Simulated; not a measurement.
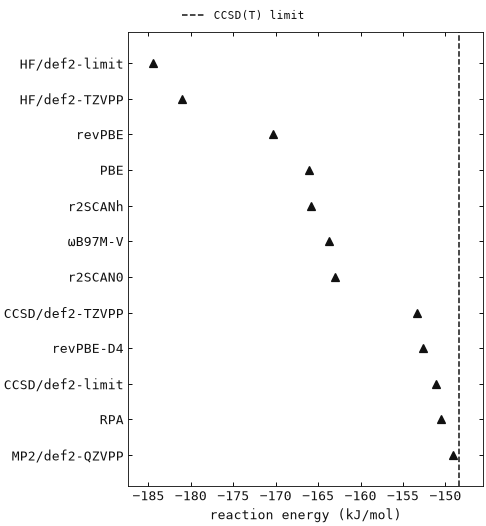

Electronic reaction energy of C₃H₇FGe (C[CH](C)[Ge][F]) [singlet] + HF (F) → GeF₂ ([F][Ge][F]) [singlet] + C₃H₈ (CCC) (SMILES in brackets) at several levels (functionals in def2-TZVPP unless a basis is named), isolated molecules at PBE0-D4 triple-zeta geometries, minima by their frequencies, no zero-point or thermal terms. The line is frozen-core CCSD(T) at the basis limit (MP2 extrapolated from triple and quadruple zeta, plus CCSD(T) less MP2 in a smaller set). RPA holds a correlation term that converges slowly with the basis, so part of the distance to the limit is basis error. No dispersion term is added to revPBE, PBE, r2SCANh and r2SCAN0. The distance of CCSD/def2-TZVPP and MP2/def2-QZVPP to the limit includes basis error.

What do zero-point energy and temperature add?

Zero-point change 8.4 kJ/mol; at 298.15 K and 1 bar the CCSD(T) limit plus thermal terms gives an enthalpy of reaction of −144.6 and a free energy of −144.3 kJ/mol (harmonic PBE0-D4 modes, ideal gas).

Give the values.

| level | kJ/mol | less CCSD(T) limit |
| --- | --- | --- |
| HF/def2-limit | −184.5 | −36.1 |
| HF/def2-TZVPP | −181.0 | −32.6 |
| revPBE | −170.3 | −21.9 |
| PBE | −166.1 | −17.7 |
| r2SCANh | −165.9 | −17.4 |
| ωB97M-V | −163.7 | −15.3 |
| r2SCAN0 | −163.0 | −14.6 |
| CCSD/def2-TZVPP | −153.3 | −4.9 |
| revPBE-D4 | −152.6 | −4.2 |
| CCSD/def2-limit | −151.2 | −2.7 |
| RPA | −150.6 | −2.1 |
| MP2/def2-QZVPP | −149.1 | −0.7 |
| CCSD(T) limit | −148.4 | 0.0 |

Caveats: no scalar relativity up to krypton; outer-core shells are correlated without core-valence functions, which makes the correlated values less sure; one conformer of each flexible molecule.
